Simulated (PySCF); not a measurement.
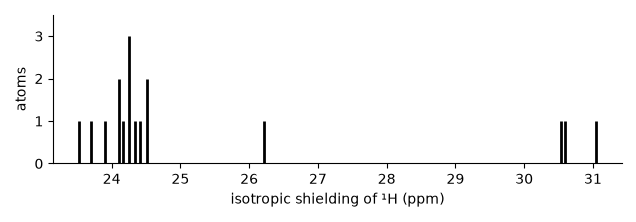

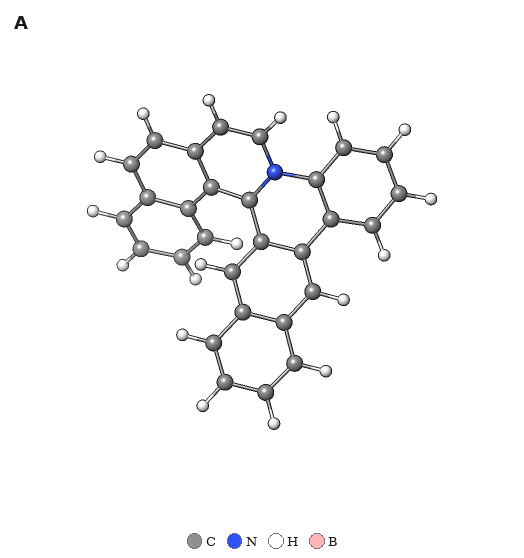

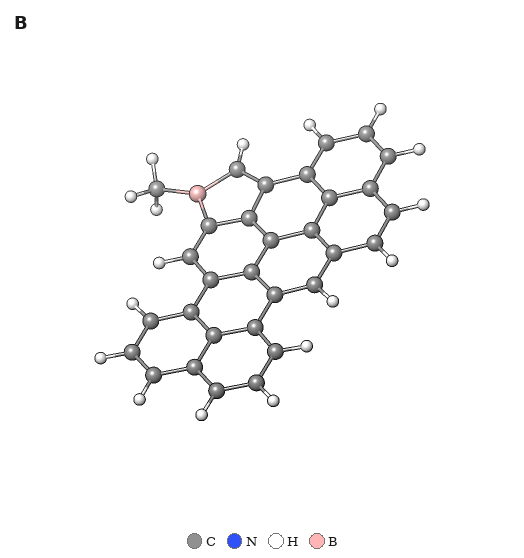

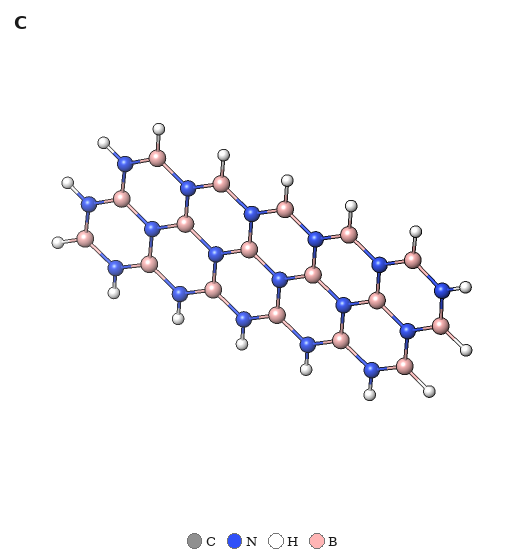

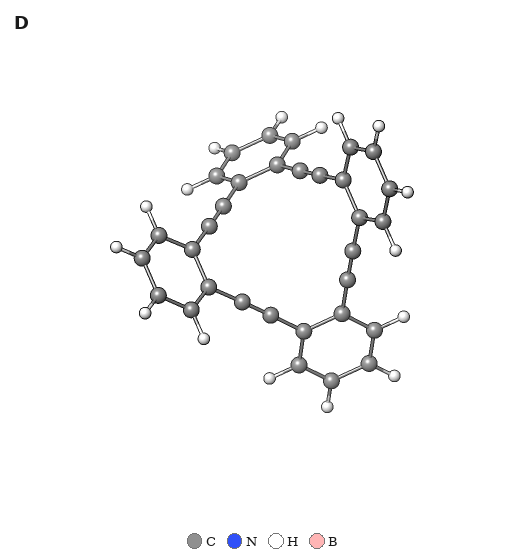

The sticks are computed shieldings of one of the molecules, for one fixed geometry (GFN2-xTB) with near-equal lines merged to their mean. Low shielding means a high chemical shift. Method: GIAO KT3/pcSseg-1 NMR shielding, non-relativistic, gas phase (PySCF 2.14.0).

> Which molecule gives this pattern?

B, `CB1C=c2c3cccc4ccc5cc6c7cccc8cccc(c9cc1c2c(c96)c5c43)c87`. Its 17 H atoms give lines at 23.53, 23.69, 23.91, 24.10 (2 atoms), 24.17, 24.25 (3 atoms), 24.34, 24.42, 24.51 (2 atoms), 26.22, 30.54, 30.59, 31.04 ppm.

The geometry is semi-empirical. Around B such bond lengths and angles can be off by a tenth of an ångström or more and by several degrees, and values that hang on the shape move with them.

Timing: 4 timed runs behind this (KT3/pcSseg-1 NMR shielding; inputs of 48 to 50 atoms) needed 32 s to 4.9 min of wall time each, on 2 to 4 threads of various Arm Neoverse and Intel Xeon processors. The hosts were shared with other jobs.
